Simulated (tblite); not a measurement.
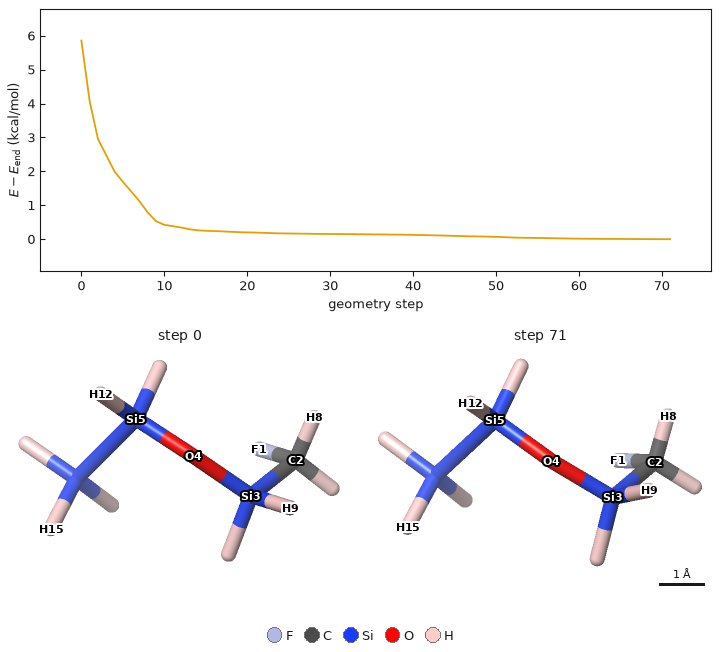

First and last geometry of a relaxation of CH₉FOSi₃, with the history of the run. A stick model, seen from a free direction.

All numbers below come from GFN2-xTB geometry optimisation, gas phase (tblite 0.8.0). 

> Read the history and describe the run.

It converged. The atom that moves furthest after the best rigid fit is an H atom (0.42 Å). Largest moves by element: H 0.42 Å, F 0.26 Å, O 0.21 Å, Si 0.12 Å, C 0.05 Å. Among the contacts that change: C–Si 1.863 → 1.917 Å, O–Si 1.645 → 1.607 Å, H–Si 1.498 → 1.471 Å, C–F 1.365 → 1.385 Å. Bond angles that change, for instance: Si–O–Si 139.7° → 154.3°, H–Si–H 106.3° → 115.4°, O–Si–H 108.9° → 100.5°. Over 71 geometry steps the energy falls by 5.86 kcal/mol.

Time and hardware: the GFN2-xTB geometry optimisation behind this (15 atoms in its input) needed 0.48 s (wall time) on one thread of Arm Neoverse V1, with a peak memory of 0.18 GiB. The host was shared, so the time is rough.
